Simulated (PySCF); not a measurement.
Single-point calculation, with input and output: C₂H₅NSi (charge +1)

The run: single-point calculation of C₂H₅NSi, charge +1, multiplicity 2. Method and program: MP2/aug-cc-pVDZ, UHF (PySCF 2.14.0).

The geometry is that of the parent species in another charge or spin state. The geometry comes from this level: PBE0-D4/def2-TZVP.

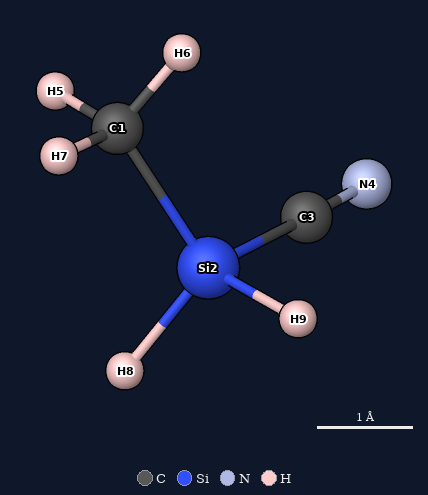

Fig. 1: The structure (ball-and-stick view, seen at a tilt; atoms are numbered from 1 in the order of the input).

## Input (calc.py)
```python
from pyscf import gto, mp

molecule = gto.M(
    atom='''
C     -1.269896     1.759524    -0.940139
Si    -0.277412    -1.048042     0.922753
C      3.095938    -1.719840     0.245286
N      5.191645    -2.102131    -0.203335
H     -1.047097     1.409925    -2.960823
H     -0.137572     3.407932    -0.434259
H     -3.253919     2.192838    -0.568619
H     -1.688092    -3.362579     0.221098
H     -0.446731    -0.625121     3.685533
''',
    max_memory=1860,
    spin=1,
    unit='bohr',
    verbose=3,
    charge=1,
    basis='aug-cc-pvdz',
)

mf = molecule.UHF()
mf.conv_tol = 1e-10
mf.kernel()
if not mf.converged:
    mf = mf.newton().run(mf.mo_coeff, mf.mo_occ)

pt = mp.MP2(mf, frozen=4).run()
energy = pt.e_tot
print('Final energy', energy)
```

Run on 1 thread of Arm Neoverse V1, 24 GiB of memory available, shared host.

Command:
```bash
OMP_NUM_THREADS=1 python calc.py
```

## Log
```
WARN: HOMO -0.350066072646003 >= LUMO -0.350066072646003

SCF not converged.
SCF energy = -421.635105459063 after 50 cycles  <S^2> = 0.91950148  2S+1 = 2.1628698
converged SCF energy = -421.650947833977  <S^2> = 0.76023767  2S+1 = 2.0102116
E(UMP2) = -422.138035055536  E_corr = -0.487087221558656
E(SCS-UMP2) = -422.140348285169  E_corr = -0.489400451191388
Final energy -422.1380350555361
```

## Key numbers

```json
{"quantity": "outcome", "value": "converged"}
{"quantity": "total energy", "value": "−422.138035 hartree"}
{"quantity": "SCF energy", "value": "−421.650948 hartree"}
{"quantity": "correlation energy", "value": "−0.487087 hartree"}
{"quantity": "basis functions", "value": "141"}
{"quantity": "⟨S²⟩", "value": "0.760"}
{"quantity": "wall time", "value": "83 s"}
{"quantity": "peak memory", "value": "0.93 GiB"}
```

The record of the run, not the program, notes: dipole of an ion depends on the origin.
